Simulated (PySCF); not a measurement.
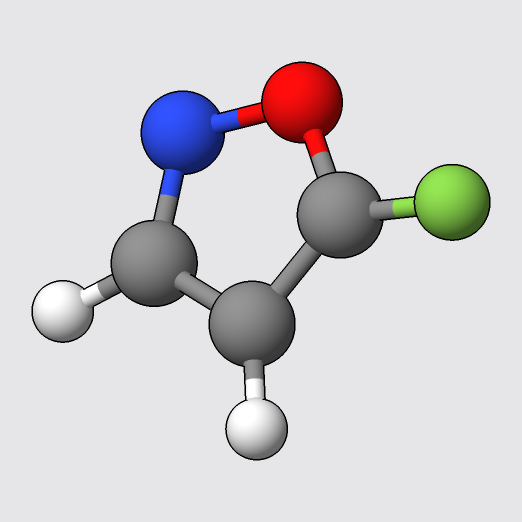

Ball-and-stick drawing of a structure. Colours: fluorine green, carbon grey, nitrogen blue, oxygen red, hydrogen white.

Computed geometry: PBE0-D3(BJ)/def2-SVP optimisation. No frequency run is at hand to confirm it as a minimum.

Describe the molecule.

It has 8 atoms: 3 carbon, 2 hydrogen, 1 fluorine, 1 nitrogen and 1 oxygen (C3H2FNO). As SMILES it reads `Fc1ccno1`. Independent rings (smallest set): 1 of 5 members, 1 of them aromatic. Among its groups: C–F bond. This geometry has Cs symmetry. All atoms lie on one plane. Coordination: 3 C trigonal planar; 1 N bent; 1 O bent.

The parts below concern this one geometry. Atoms keep their numbers from picture to picture.

Shape

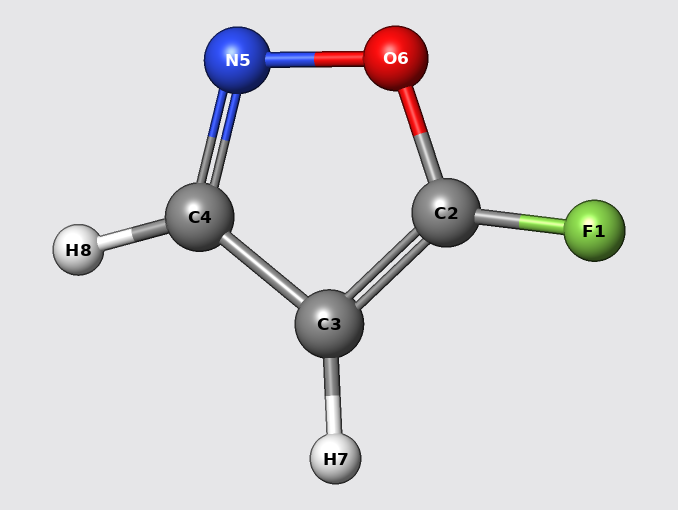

No frequency run is at hand to confirm it as a minimum.

Which atoms are bonded, and how long are the bonds?

| bond | length (Å) | order |
| --- | --- | --- |
| F1–C2 | 1.298 | single |
| C2–C3 | 1.360 | aromatic |
| C2–O6 | 1.319 | aromatic |
| C3–C4 | 1.421 | aromatic |
| C3–H7 | 1.085 | single |
| C4–N5 | 1.308 | aromatic |
| C4–H8 | 1.090 | single |
| N5–O6 | 1.376 | aromatic |

Electronic properties

No frequency run is at hand to confirm it as a minimum. Method: B3LYP/6-31G*, gas phase (PySCF 2.14.0).

Computed properties:

- dipole moment: 2.67 D
- HOMO energy (Kohn–Sham orbital): −7.25 eV
- LUMO energy (Kohn–Sham orbital): −0.26 eV
- HOMO–LUMO gap: 6.99 eV

Spin–spin coupling

No frequency run is at hand to confirm it as a minimum. Properties computed with B3LYP/6-31G* indirect spin-spin coupling, non-relativistic, gas phase (PySCF 2.14.0). Isotopes: 13C, 19F, 1H, 15N, 17O.

Give the spin–spin coupling constants of these pairs, with the number of bonds between them: F1/C2, C3/H7, F1/C3, C3/N5, F1/C4, F1/N5, H7/H8.

```tsv
pair	bonds apart	J (Hz)
F1, C2	1	−205.9
C3, H7	1	185.2
F1, C3	2	19.4
C3, N5	2	0.6
F1, C4	3	2.9
F1, N5	3	12.8
H7, H8	3	1.3
```

Density functionals are unreliable for couplings to fluorine, so those rows may be far off.

Quadrupole coupling

No frequency run is at hand to confirm it as a minimum. Electric field gradients from the ground-state density, B3LYP/6-31G* (PySCF 2.14.0), non-relativistic apart from any core potentials.

Give the largest field-gradient component, the quadrupole coupling constant and the asymmetry for 14N at N5 (Q = 20.44 mb), 17O at O6 (Q = −25.6 mb), 2H at H7 (Q = 2.86 mb), 2H at H8 (Q = 2.86 mb).

```json
{"atom": "N5", "V_zz (a.u.)": "1.180", "e²qQ/h (MHz)": "5.67", "η": "0.72"}
{"atom": "O6", "V_zz (a.u.)": "1.574", "e²qQ/h (MHz)": "−9.47", "η": "0.26"}
{"atom": "H7", "V_zz (a.u.)": "0.303", "e²qQ/h (MHz)": "0.204", "η": "0.08"}
{"atom": "H8", "V_zz (a.u.)": "0.289", "e²qQ/h (MHz)": "0.194", "η": "0.06"}
```

Wall time of the runs with 8 atoms in the input: B3LYP/6-31G* indirect spin-spin coupling, 16 s; PBE0-D3(BJ)/def2-SVP geometry optimisation, 34 s. They ran on one thread (processor not recorded). Each time covers all that its run computed.
